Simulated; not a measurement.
# Calculations on TaNH₅OCl₃

Part 1: Relaxation

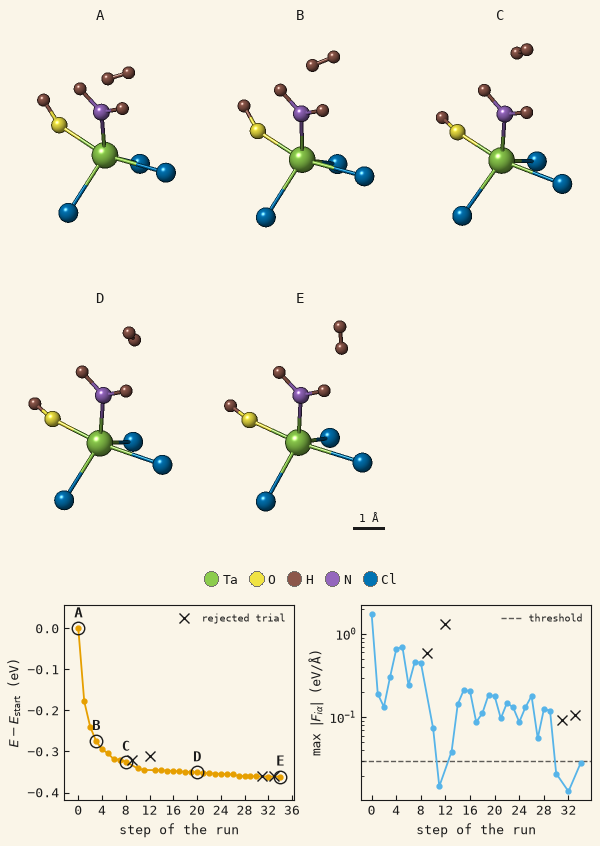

Frames of a relaxation of TaNH5OCl3, marked on the history of the run. A ball-and-stick model, seen from a free direction.

The run was meant to prepare an end point of a later path (reaction) calculation, from a guessed geometry; whether the relaxed structure still is that end point isn't judged here.

Level of theory: RKS PBE-D4/def2-SVP. Settings: no spin polarisation; force threshold 0.03 eV/Å; at most 50 steps.

**What happens along the run?**

After 30 accepted moves (34 points after the start) the energy has fallen by 0.361 eV. Largest force component: 1.8 eV/Å at the start, 0.029 eV/Å at the end. The line search rejected the trial steps at points 9, 12, 31, 33 of the run, counted from 0. The forces were under the threshold at step 11 (counted from 0), but the run went on from there. An H atom moves most after the best rigid fit: 1.20 Å. Largest moves by element: H 1.20 Å, O 0.56 Å, Cl 0.44 Å, Ta 0.28 Å, N 0.05 Å. Some distances before and after: H–Ta 3.008 → 4.197 Å, H–Ta 2.797 → 3.734 Å, O–Ta 1.968 → 1.888 Å, H–H 0.722 → 0.770 Å. Among the angles between lasting bonds that change: N–Ta–Cl 136.5° → 119.8°, Cl–Ta–Cl 112.9° → 124.0°, Ta–O–H 151.2° → 161.9°. Cost: 76 s on 4 threads of Arm Neoverse V2 (shared host), peak memory 0.23 GiB. From step 0 to 3: an H atom moves most (0.57 Å), energy −0.275 eV. From step 3 to 8: H atoms move most (0.52 Å), energy −0.051 eV. From step 8 to 20: an H atom moves most (0.57 Å), energy −0.026 eV. From step 20 to 34: an H atom moves most (0.45 Å), energy −0.010 eV.

Limits of the set-up: the start holds two separate molecules, 2.2 Å apart at their closest, whose relative position is a soft coordinate.

Part 2: Relaxation

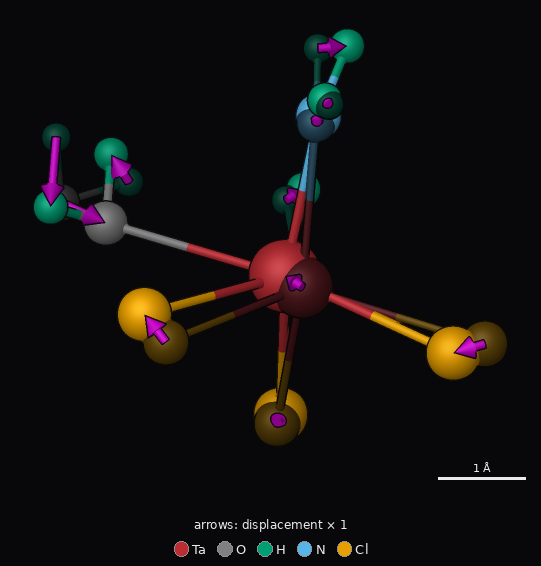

A relaxation of TaNH5OCl3. The starting structure is drawn faded, the final one solid; purple arrows show the displacements, at their true length. The two geometries are superimposed by the best rigid fit.

The picture is a ball-and-stick view, seen at a tilt.

The run was meant to prepare an end point of a later path (reaction) calculation, from a guessed geometry; whether the relaxed structure still is that end point isn't judged here.

Computed with an electronic-structure code, RKS PBE-D4/def2-SVP. Set-up: no spin polarisation; force threshold 0.03 eV/Å; at most 50 steps.

### Describe the change and its energy.

The atom that moves furthest after the best rigid fit is an H atom (0.85 Å). Largest moves by element: H 0.85 Å, O 0.60 Å, Cl 0.41 Å, Ta 0.28 Å, N 0.12 Å. Among the contacts that change: O–Ta 3.208 → 2.350 Å, H–Ta 3.391 → 2.836 Å, H–Ta 2.957 → 2.868 Å, Cl–Ta 2.315 → 2.380 Å. New bonds form, among them: O–Ta (3.21 → 2.35 Å). Bond angles that change, for instance: Cl–Ta–H 129.8° → 139.8°, Cl–Ta–Cl 102.8° → 111.9°, Cl–Ta–Cl 110.9° → 103.1°. The energy falls by 0.423 eV in 12 accepted moves (13 points after the start). Largest force component: 0.56 eV/Å at the start, 0.018 eV/Å at the end. The line search rejected the trial step at point 8 of the run, counted from 0.

Part 3: Path

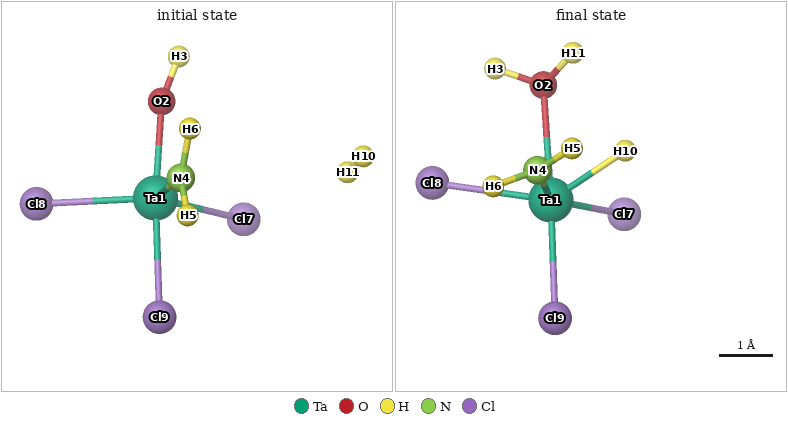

The two relaxed end points of a path for TaNH5OCl3, made up at the start of TaNH3OCl3 and H2. Style: ball-and-stick. Shown from a free direction.

Theory: RKS PBE-D4/def2-SVP.

Set-up: 7 movable images; climbing image; force threshold 0.05 eV/Å; iteration limit 60.

Start:
```xyz
11

Ta   -0.2430    0.4488    0.0709
O     1.4940    1.1842    0.1481
H     2.4348    1.3453   -0.0216
N     0.1523   -0.5339    1.7264
H    -0.4962   -1.1895    2.1716
H     1.0432   -0.4628    2.2272
Cl    0.2681   -0.5169   -2.0107
Cl   -1.3004    2.5082    0.3250
Cl   -2.3044   -0.7104    0.0624
H     2.1213   -3.0186    0.0018
H     1.7711   -2.6310   -0.5642
```

End:
```xyz
11

Ta   -0.2405   -0.3169   -0.0386
O     2.0134    0.2093   -0.4437
H     2.2471    1.0439    0.0146
N     0.1134   -0.8150    1.8506
H     0.5123   -1.6705    2.2437
H    -0.3131   -0.2494    2.6003
Cl   -0.2101   -0.8700   -2.3243
Cl   -0.0313    2.0279    0.3100
Cl   -2.5322   -0.6691    0.1135
H     0.7612   -1.7778   -0.0559
H     2.6206   -0.4888   -0.1334
```

What barrier does the band find between them, and by what path?

Answer. The highest point, image 5, lies 1.45 eV above the start and 0.71 eV above the end; the end is at +0.74 eV relative to the start. Breaking: H10–H11 (0.77 → 1.06 at the top → 2.26 Å). Forming: O2–H11 (3.89 → 1.23 at the top → 0.98 Å), Ta1–H10 (4.20 → 1.95 at the top → 1.77 Å). The band converged in 27 iterations, with a climbing image at the top.

Energies of the converged images:

```json
{"image": "0", "path (Å)": "0.00", "E (eV)": "0.000"}
{"image": "1", "path (Å)": "0.74", "E (eV)": "0.026"}
{"image": "2", "path (Å)": "1.49", "E (eV)": "0.110"}
{"image": "3", "path (Å)": "2.23", "E (eV)": "0.234"}
{"image": "4", "path (Å)": "2.98", "E (eV)": "0.518"}
{"image": "5", "path (Å)": "3.72", "E (eV)": "1.448"}
{"image": "6", "path (Å)": "4.87", "E (eV)": "0.981"}
{"image": "7", "path (Å)": "6.03", "E (eV)": "0.890"}
{"image": "8", "path (Å)": "7.18", "E (eV)": "0.740"}
```

The geometry at the top of the path:

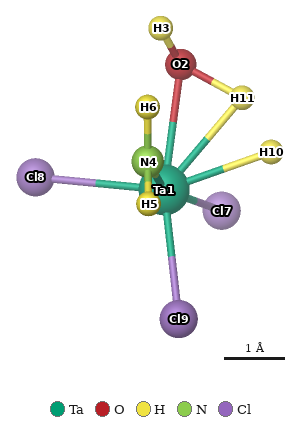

Limits of the set-up: the start holds two separate molecules, 3.0 Å apart at their closest, whose relative position is a soft coordinate.

The run took 6.4 min on 4 threads of Arm Neoverse V2, on a shared host, peak memory 0.23 GiB.
